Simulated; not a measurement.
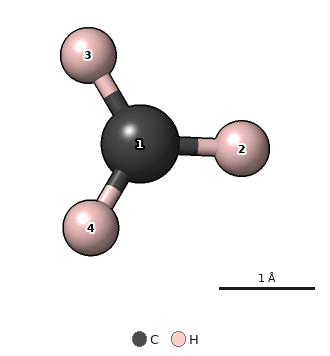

**Figure 1.** The structure as given in the input (ball-and-stick view, seen at a tilt; atoms are numbered from 1 in the order of the input). Bond lengths as drawn: C–H 1.09 Å.

**Single-point calculation of CH₃**

CH₃, multiplicity 2, computed with B2PLYP/def2-SVP, UKS.

The geometry was optimised with r2SCAN/def2-SVP.

## The input
```yaml
crystal:
  periodic: [false, false, false]
  atoms:
    - {symbol: C, position_ang: [2.434551, 0.006980, 0.055480]}
    - {symbol: H, position_ang: [1.648799, 0.298348, 0.752992]}
    - {symbol: H, position_ang: [3.134142, -0.785567, 0.322441]}
    - {symbol: H, position_ang: [2.521199, 0.508689, -0.908683]}
basis:
  gaussian:
    orbitals: def2-SVP
magnetization:
  spin_polarized: true
  initial_magnetization: 1
hamiltonian:
  xc: {name: B2PLYP}
correlation:
  frozen_orbitals: {C: 1, H: 0}
```

Launch command:
```bash
dft run molecule.yaml --threads 8 --pin off --max-ram 17400MiB --events-out events.jsonl --progress --plain --runs-dir runs
```

## Output
```
Functional definition: B2PLYP
  name "B2PLYP"
  parameter a = 0.53
  parameter c = 0.27
  exchange = (1 - a)*b88_x + a*exact_x
  correlation = (1 - c)*lyp_c + c*(mp2_os + mp2_ss)
306 factors; integrals over basis functions are off by at most 1.2e-3 eV
mean field evaluation 1: about -1079.6034 eV, gradient 1.4e1 eV
mean field evaluation 2: about -1079.6019 eV, gradient 1.4e1 eV
mean field evaluation 4: about -1080.6245 eV, gradient 5.5e-1 eV
mean field evaluation 8: about -1080.6277 eV, gradient 6.5e-3 eV
mean field -1080.62772628 eV, -39.7123364650 hartree, gradient 4.6e-6 eV, S^2 0.755775; 0 other end points of the search recorded, 0 dependent functions left out
1 core orbitals not correlated: weight in the atoms' cores, before any rotation towards them, 1.000 or more for the frozen orbitals, at most 0.000 for the correlated occupied ones
reference -1080.62782334 eV, -39.7123400320 hartree; 4, 3 occupied and 24, 25 virtual orbitals, 306 factors
second order -4.16120840 eV of doubles, -0.00000000 eV of singles
Total energy: -1081.75134961 eV, -39.7536288608 hartree
```

## Key numbers

```csv
quantity,value
outcome,converged
total energy,−39.753629 hartree
SCF energy,−39.712340 hartree
basis functions,29
⟨S²⟩,0.756
SCF solution under orbital rotations,stable
hardware,"8 threads of Arm Neoverse V2, 24 GiB of memory available, shared host"
peak memory,0.083 GiB
```

Cost: the run behind this (4 atoms in its input) needed 0.12 s (wall time) on 8 threads of Arm Neoverse V2. The machine was shared, so the time is rough. The program was a development build.
